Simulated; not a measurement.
# Geometry relaxation of CoO (part 1 of 2)

CoO (4 atoms in the cell), computed with DFT PBE+U, scalar-relativistic, plane waves, PAW, Ueff = 3.3 eV on Co d, spin-polarised.

The structure was built on a prototype by a generator; it need not be a known phase. It belongs to a series of runs on one base structure; here: volume 10.029 Å³/atom. Figures and captions count atoms from 1; the log counts them from 0 in places.

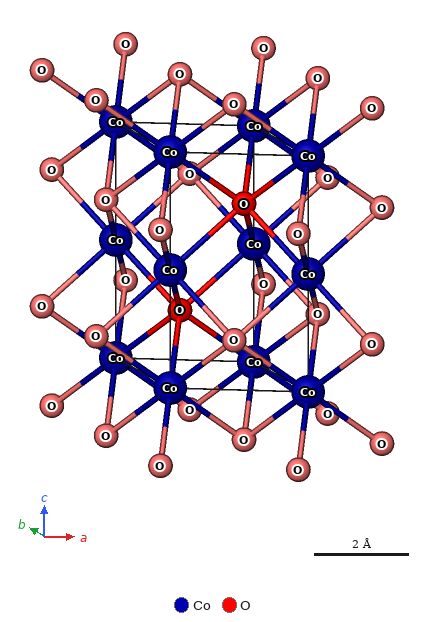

*The starting structure (ball-and-stick view of the cell of the calculation, seen slightly off an axis; neighbours outside the cell are drawn fainter). An atom can appear more than once, as a periodic image.*

Near neighbours in the periodic cell (some may lie outside the picture): Co has 6 O at 2.16 Å; O has 6 Co at 2.16 Å.

### Results in brief

- outcome: converged
- space group (tolerance 0.01 Å): P6₃/mmc (194)
- electrons treated: 46
- free energy: −11382.6753 eV
- Fermi energy: 13.027 eV
- gap on the k-point mesh: 1.89 eV
- net moment of the cell: 0.00 μB
- integrated absolute moment: 5.41 μB
- pressure: 0.03 GPa
- final volume: 40.12 Å³
- largest force (length of the vector) at the end: under 0.001 eV/Å
- final cell: a = 2.982 Å, b = 2.982 Å, c = 5.211 Å, α = 90.00°, β = 90.00°, γ = 120.00°
- hardware: 2 threads of Arm Neoverse V1, 24 GiB of memory available, shared host
- wall time: 27 s (CPU time 53 s)
- peak memory: 0.55 GiB

### The input
```yaml
crystal:
  lattice:
    - [2.9815252878, 0.0, 0.0]
    - [-1.4907626439, 2.5820766413, 0.0]
    - [0.0, 0.0, 5.2109509009]
  atoms:
    - { symbol: Co, position: [0.0, 0.0, 0.0], spin: -2.77 }
    - { symbol: Co, position: [0.0, 0.0, 0.5], spin: 2.77 }
    - { symbol: O, position: [0.3333333333, 0.6666666667, 0.2500001587] }
    - { symbol: O, position: [0.6666666667, 0.3333333333, 0.7499998413] }
basis:
  ecutwfc: 420
  ecutrho_ratio: 4
kpoints:
  mp_grid: { grid: [12, 12, 6] }
hamiltonian:
  xc: pbe
  hubbard:
    sites:
      - { species: Co, l: d, u_eff: 3.3, starting_ns: start.occupation_matrices }
    ns_hold: { iters: 6 }
scf:
  occupations: { method: gaussian, width: 0.05 }
  lower_state_search: "off"
output:
  forces: true
  stress: true
  eigenvalues: true
  populations: true
magnetization:
  spin_polarized: true
relax:
  f_tol: 0.01
  max_steps: 40
  cell: { stress_tol: 0.1, fix: [volume] }
```

Launched with:
```bash
dft run input.yaml --threads 2 --pin off --max-ram 2662MiB --backend cpu --events-out ev --progress --plain --runs-dir out
```

### What the program printed
```
Co: projections on atomic orbitals take those of the free atom [Ne] 3s2 3p6 3d7 4s2, of charge +0.00 (hamiltonian.pseudopotentials.projection_atoms); the dataset's partial waves leave at most 1.4e-6 of an orbital's norm unspanned inside its sphere
O: projections on atomic orbitals take those of the free atom [He] 2s2 2p4, of charge +0.00 (hamiltonian.pseudopotentials.projection_atoms); the dataset's partial waves leave at most 1.9e-8 of an orbital's norm unspanned inside its sphere
hamiltonian.hubbard.sites[].starting_ns: atoms 0, 1 take their starting occupation matrices from start.occupation_matrices, whose run converged (SHA-256 )
Engine: dft, aarch64-unknown-linux-gnu
Pseudopotentials: kind: paw
Pseudopotential: Co, paw, valence charge 17, recommended cutoff 420 eV (normal), Co.paw
Pseudopotential: O, paw, valence charge 6, recommended cutoff 420 eV (normal), O.paw
Functional definition: PBE
  parameter kappa = 0.804
  parameter beta = 0.06672455060314922
  exchange = pbe_x(kappa = kappa, mu = beta*pi^2/3)
  correlation = pbe_c(beta = beta)
Crystal: 4 atoms, lattice volume = 40.117 Å³
Basis set: ecut = 420 eV, 749 PW (Γ), exchange–correlation on 40×40×72 points (8 copies of the dense FFT grid, shifted against one another)
Bands: 31, of which v1, the nominal top of the filled ones, is band 23 counted from 1 (22 counted from 0)
Symmetry: 12 space group operations
Space group: P-3m1 (ITA 164), of the structure as read, at distance tolerance 3.4e-5 Å
Magnetic group: BNS 194.269 (UNI 1499), of the structure as read, at distance tolerance 3.4e-5 Å
k-points: 100 of 864
Non-local potential: Co, projectors of the file, l = 0: 3, l = 1: 2, l = 2: 3, l = 3: 1
Non-local potential: O, projectors of the file, l = 0: 2, l = 1: 2, l = 2: 1
PAW form: soft (Blöchl's): semilocal exchange-correlation on the pseudo side does not see the compensation charge
PAW one-centre angular grid: Co, 590 points (default); XC on 64 Gauss nodes
PAW one-centre angular grid: O, 110 points (default); XC on 64 Gauss nodes
Initial density: superposition of atomic densities (chi_scale 0.1, normalization cell, long waves kept (reshape's long-wave potential 0.00 eV rms))
Starting moments: Σ|m| = 5.54 μB on 2 of 4 sites
Starting magnetic order: altermagnet, g-wave, bulk spin-momentum locking; spin-degenerate planes through Γ normal to [0 0 1], [1 -1 0], [1 2 0], [2 1 0] of the run's lattice
Initial wavefunctions: pseudopotential atomic-orbital guess
Functional: x = pbe(κ = 0.804, μ = 0.2195149727645171), c = pbe(β = 0.06672455060314922)
SCF iter   1: F=—  HF=-11385.361411 eV  |F-HF|=—  |Δ(HF+E_count)|=         —  Δρ=1.92e-1 (↑1.92e-1 ↓1.92e-1)  dr2=3.87e1  dr2_m=2.36e0  M=0.000 μB ∫|m|=3.604 μB  β_m=0.30  ethr=3.10e-3  ⟨swp⟩=5.5  Hψ=22345  notcnv=0  defer=61
preconditioner: auto → Kerker (q_TF=auto, 2.791 Å⁻¹)  [metal: Δε(μ)=0.005 eV  Ē_g=12.316 eV  σ=0.050 eV  W_gap=0.06  n_scr=22 (ndim 8)  ℏωp=32.1 eV  f_vac=0.000  D(μ)=6.54/eV (n_scr^D=122)]
spin=Collinear: Kerker preconditioning applied to the charge; magnetization (m = ρ↑ − ρ↓) channel mixes plain (no charge-response kernel on spin).
SCF iter   2: F=—  HF=-11381.960837 eV  |F-HF|=—  |Δ(HF+E_count)|=    3.40e0  Δρ=7.43e-2 (↑7.43e-2 ↓7.43e-2)  dr2=1.36e0  dr2_m=1.03e0  M=0.000 μB ∫|m|=5.291 μB  β_m=1.00  ethr=3.10e-3  ⟨swp⟩=3.0  Hψ=14452  notcnv=0  defer=510
preconditioner: auto → Resta (q_TF=auto, 2.791 Å⁻¹)  ε∞=7.9  [insulator: Δε(μ)=1.582 eV  Ē_g=12.199 eV  σ=0.050 eV  W_gap=1.00  n_scr=22 (ndim 8)  ℏωp=32.1 eV  f_vac=0.000  D(μ)=0.00/eV (n_scr^D=0)  ε∞_Penn≈7.9]
spin=Collinear: Resta preconditioning applied to the charge; magnetization (m = ρ↑ − ρ↓) channel mixes plain (no charge-response kernel on spin).
SCF iter   3: F=—  HF=-11382.009629 eV  |F-HF|=—  |Δ(HF+E_count)|=   4.88e-2  Δρ=3.40e-2 (↑3.40e-2 ↓3.40e-2)  dr2=5.20e-1  dr2_m=4.76e-3  M=0.000 μB ∫|m|=5.345 μB  β_m=1.00  ethr=2.95e-3  ⟨swp⟩=3.0  Hψ=13312  notcnv=0  defer=610
SCF iter   4: F=—  HF=-11382.373763 eV  |F-HF|=—  |Δ(HF+E_count)|=   3.64e-1  Δρ=1.32e-2 (↑1.32e-2 ↓1.32e-2)  dr2=1.69e-1  dr2_m=3.28e-3  M=0.000 μB ∫|m|=5.316 μB  β_m=0.30  ethr=1.13e-3  ⟨swp⟩=2.9  Hψ=10110  notcnv=0  defer=610
Mixer restart at iter 4: flushing history
spin-set hold released at iteration 4 (site moments contracting): the magnetisation degrees of freedom join the quasi-Newton model from the next iteration; the mixer history was flushed
SCF iter   5: F=—  HF=-11382.493944 eV  |F-HF|=—  |Δ(HF+E_count)|=   1.20e-1  Δρ=6.32e-3 (↑6.32e-3 ↓6.32e-3)  dr2=1.63e-2  dr2_m=3.36e-3  M=0.000 μB ∫|m|=5.383 μB  β_m=0.47  ethr=3.68e-4  ⟨swp⟩=2.8  Hψ=12246  notcnv=0  defer=618
SCF iter   6: F=—  HF=-11382.637378 eV  |F-HF|=—  |Δ(HF+E_count)|=   1.43e-1  Δρ=3.23e-3 (↑3.23e-3 ↓3.23e-3)  dr2=5.04e-3  dr2_m=1.11e-3  M=0.000 μB ∫|m|=5.399 μB  β_m=0.67  ethr=3.55e-5  ⟨swp⟩=2.0  Hψ=11406  notcnv=0  defer=618
SCF iter   7: F=—  HF=-11382.674965 eV  |F-HF|=—  |Δ(HF+E_count)|=   3.76e-2  Δρ=8.59e-4 (↑8.59e-4 ↓8.59e-4)  dr2=7.03e-4  dr2_m=1.61e-5  M=0.000 μB ∫|m|=5.413 μB  β_m=0.67  ethr=1.10e-5  ⟨swp⟩=2.0  Hψ=11164  notcnv=0  defer=618
Mixer restart at iter 7: flushing history
SCF iter   8: F=—  HF=-11382.675129 eV  |F-HF|=—  |Δ(HF+E_count)|=         —  Δρ=4.01e-4 (↑4.01e-4 ↓4.01e-4)  dr2=1.39e-4  dr2_m=2.47e-6  M=0.000 μB ∫|m|=5.411 μB  β_m=0.67  ethr=1.53e-6  ⟨swp⟩=2.2  Hψ=8662  notcnv=0  defer=618
SCF iter   9: F=—  HF=-11382.675222 eV  |F-HF|=—  |Δ(HF+E_count)|=   9.32e-5  Δρ=1.82e-4 (↑1.82e-4 ↓1.81e-4)  dr2=3.64e-5  dr2_m=9.86e-7  M=0.000 μB ∫|m|=5.410 μB  β_m=0.84  ethr=3.02e-7  ⟨swp⟩=2.0  Hψ=8166  notcnv=0  defer=618
SCF iter  10: F=—  HF=-11382.675265 eV  |F-HF|=—  |Δ(HF+E_count)|=   4.26e-5  Δρ=2.09e-4 (↑2.09e-4 ↓2.09e-4)  dr2=4.10e-5  dr2_m=6.64e-7  M=0.000 μB ∫|m|=5.410 μB  β_m=0.75  ethr=7.91e-8  ⟨swp⟩=2.0  Hψ=9782  notcnv=0  defer=618
SCF iter  11: F=—  HF=-11382.675262 eV  |F-HF|=—  |Δ(HF+E_count)|=   2.84e-6  Δρ=8.98e-5 (↑8.97e-5 ↓8.98e-5)  dr2=6.07e-6  dr2_m=1.32e-7  M=0.000 μB ∫|m|=5.410 μB  β_m=0.69  ethr=7.91e-8  ⟨swp⟩=2.1  Hψ=9471  notcnv=0  defer=618
SCF iter  12: F=—  HF=-11382.675262 eV  |F-HF|=—  |Δ(HF+E_count)|=   1.78e-7  Δρ=3.41e-5 (↑3.41e-5 ↓3.41e-5)  dr2=6.14e-7  dr2_m=3.73e-8  M=0.000 μB ∫|m|=5.410 μB  β_m=0.84  ethr=1.32e-8  ⟨swp⟩=2.1  Hψ=7948  notcnv=0  defer=618
SCF iter  13: F=—  HF=-11382.675262 eV  |F-HF|=—  |Δ(HF+E_count)|=   4.80e-7  Δρ=1.58e-5 (↑1.58e-5 ↓1.58e-5)  dr2=2.40e-7  dr2_m=1.74e-8  M=0.000 μB ∫|m|=5.410 μB  β_m=0.92  ethr=1.34e-9  ⟨swp⟩=2.0  Hψ=10172  notcnv=0  defer=618
SCF iter  14: F=-11382.675262 eV  HF=-11382.675262 eV  |F-HF|=1.17e-9  |Δ(HF+E_count)|=   4.26e-8  Δρ=3.65e-6 (↑3.65e-6 ↓3.65e-6)  dr2=8.72e-9  dr2_m=1.16e-9  M=0.000 μB ∫|m|=5.410 μB  ethr=2.17e-10  ⟨swp⟩=9.8  Hψ=27011  notcnv=0
SCF 1 converged in 14 iterations: F = -11382.675262 eV  dr2 = 8.72e-9
  greatest PAW one-centre occupation: 1.004 electrons in one spin orbital (limit 2), on the Co atom at site 0 (counted from 0), in its partial waves of l = 1
relax step   1: F+E_penalty+E_count = -11382.67526237 eV  Δ(F+E_penalty+E_count) = +0.000e0 eV  max|allowed force component| = 1.124e-5 eV/Å  Δτ_max = 0.0000 Å  P = +0.026 GPa  Ω = 40.117 Å³  fix = [volume]  reactions: volume +0.026 GPa  (14 SCF iters, dr2 threshold 1.00e-7 eV, accepted)
Initial density: handed on by an earlier stage of this run
Starting moments: Σ|m| = 5.54 μB on 2 of 4 sites; this step starts from the density that it was given
Initial wavefunctions: pseudopotential atomic-orbital guess (no wavefunctions were taken with the density)
iter 1 solved again at ethr=1.65e-8 eV; its pass at ethr=3.10e-3 eV (dr2=7.58e-6 eV) is discarded
```
